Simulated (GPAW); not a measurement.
# Ag chain with CO on top of one atom: one junction, four ways to compute it

The conductance of an Ag chain with CO on top of one atom at zero bias, for electrons of each energy, on one geometry (GPAW), by PBE and DZP basis; PBE and SZP basis; PBE and SZ basis; revPBE and DZP basis. SZ, SZP and DZP are atomic-orbital bases of growing size. The atoms stand where they were built, without relaxation. Both spins are treated alike.

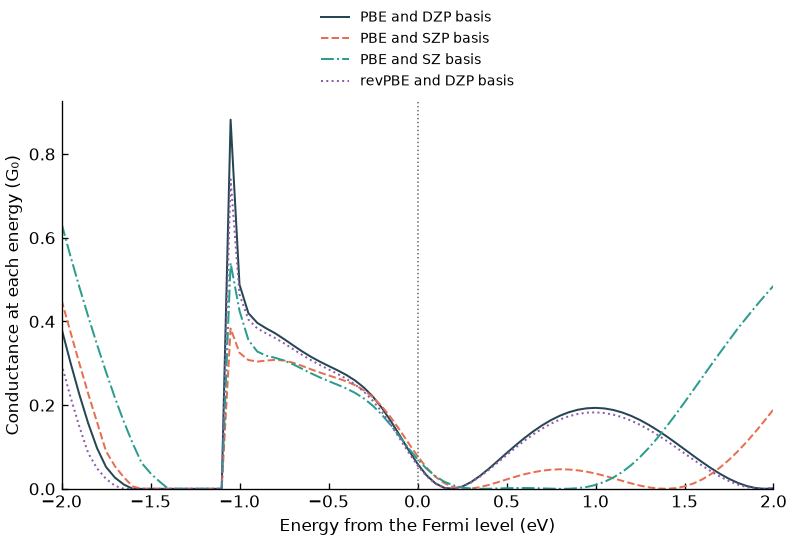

| run | conductance at the Fermi level (G₀ = 2e²/h) |
| --- | --- |
| PBE and DZP basis | 0.0599 |
| PBE and SZP basis | 0.0783 |
| PBE and SZ basis | 0.0708 |
| revPBE and DZP basis | 0.0559 |

At the Fermi level the largest conductance, 0.0783 G₀ (PBE and SZP basis), is 1.4 times the smallest, 0.0559 G₀ (revPBE and DZP basis). Over the whole window the curves differ from the first one by 0.10, 0.17 and 0.03 (root mean square). The largest difference from the first one anywhere in the window is 0.50 G₀. Peaks and dips narrower than the step between energies can be missed or misdrawn.

Measured cost of this study's runs, whether or not they are used above (GPAW, transmission, Ag13CO, 15 atoms, k-mesh 1×1×3, transverse mesh 1×1), all on 2 threads of Arm Neoverse V2, shared host:

| level | basis | wall time |
| --- | --- | --- |
| PBE, LCAO | dzp | 94 s |
| PBE, LCAO | szp(dzp) | 64 s |
| PBE, LCAO | sz(dzp) | 54 s |
| revPBE, LCAO | dzp | 99 s |
